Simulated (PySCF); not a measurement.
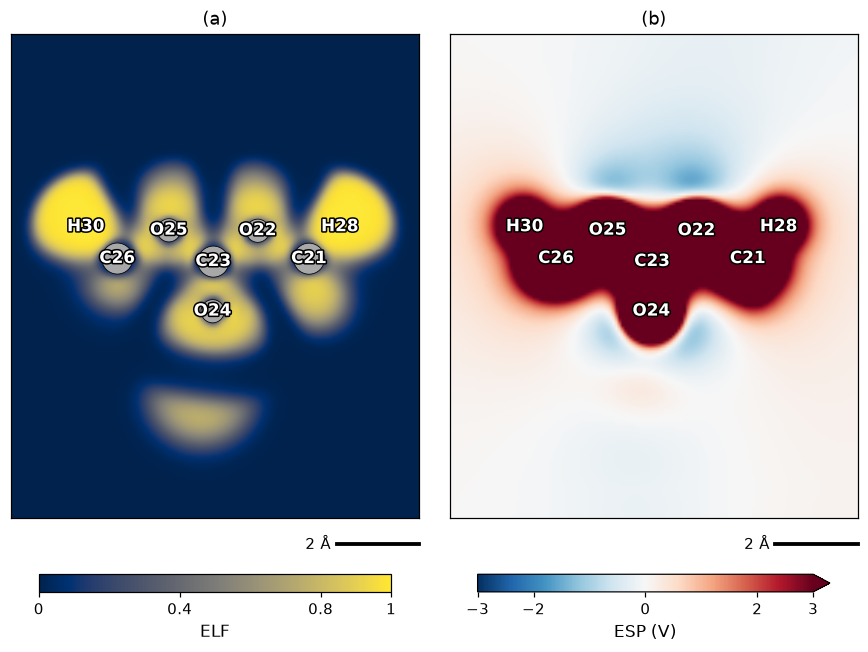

*H2InO4P···C3H6O3···C3H6O3. (a) ELF; (b) molecular electrostatic potential on the plane of atoms O22, C23 and O25. Grey discs cover the atomic cores in the ELF map.*

Geometry: GFN2-xTB; core potentials replace the inner electrons of In.

Computed with PySCF 2.14.0, PBE0-D3(BJ)/def2-SVP, SCF density, gas phase, scalar-relativistic core potentials on the heavy atoms.

```yaml
atoms:
  - { symbol: In, position_ang: [-0.6699, -1.9738, -2.4928] }
  - { symbol: O, position_ang: [-0.3317, 2.2440, -2.2659] }
  - { symbol: P, position_ang: [0.3632, 0.8113, -2.2796] }
  - { symbol: O, position_ang: [0.1394, 0.1176, -3.5987] }
  - { symbol: O, position_ang: [1.8947, 1.2362, -2.1493] }
  - { symbol: O, position_ang: [-0.0450, 0.0034, -1.0878] }
  - { symbol: H, position_ang: [-1.1958, 2.1991, -1.8345] }
  - { symbol: H, position_ang: [2.3360, 1.2172, -3.0021] }
  - { symbol: C, position_ang: [-2.6784, -0.5715, 0.4960] }
  - { symbol: O, position_ang: [-2.8279, -0.8477, -0.8954] }
  - { symbol: C, position_ang: [-2.8140, 0.2111, -1.6905] }
  - { symbol: O, position_ang: [-2.7968, 1.3575, -1.3306] }
  - { symbol: O, position_ang: [-2.9029, -0.2038, -2.9453] }
  - { symbol: C, position_ang: [-2.9512, 0.8022, -3.9588] }
  - { symbol: H, position_ang: [-1.6585, -0.2321, 0.6896] }
  - { symbol: H, position_ang: [-2.8810, -1.5044, 1.0026] }
  - { symbol: H, position_ang: [-3.3833, 0.2027, 0.7996] }
  - { symbol: H, position_ang: [-1.9317, 1.0068, -4.2711] }
  - { symbol: H, position_ang: [-3.4295, 1.7122, -3.5756] }
  - { symbol: H, position_ang: [-3.5357, 0.3843, -4.7857] }
  - { symbol: C, position_ang: [2.8857, -1.4212, -0.1822] }
  - { symbol: O, position_ang: [3.4278, -1.0987, -1.4667] }
  - { symbol: C, position_ang: [2.7763, -1.5649, -2.5084] }
  - { symbol: O, position_ang: [1.9024, -2.3970, -2.4748] }
  - { symbol: O, position_ang: [3.2677, -1.0461, -3.6198] }
  - { symbol: C, position_ang: [2.6546, -1.4713, -4.8378] }
  - { symbol: H, position_ang: [1.8920, -0.9772, -0.0820] }
  - { symbol: H, position_ang: [3.5673, -0.9750, 0.5303] }
  - { symbol: H, position_ang: [2.8248, -2.5099, -0.0499] }
  - { symbol: H, position_ang: [3.2229, -1.0038, -5.6341] }
  - { symbol: H, position_ang: [1.6101, -1.1451, -4.8653] }
  - { symbol: H, position_ang: [2.6969, -2.5616, -4.9154] }
```

Q: What does the map show?

A: The plane passes through C, O and H nuclei.
C–O (1.21 Å): the ELF peaks at about 0.85 between the atoms: a multiple bond.
C–O (1.31 Å): the ELF peaks at about 0.90 between the atoms (a polar covalent bond).
The ELF also peaks beside O24, O25 and O22, away from the bonds: lone-pair regions.
Outside the dense part of the complex the potential is most negative (−1.5 V) near O22.

Cost: the PySCF run behind this (32 atoms in its input) needed 7 min of wall time on one thread of Intel Xeon 6975P-C, with a peak memory of 1.1 GiB. The host was shared with other jobs, which can slow a run.
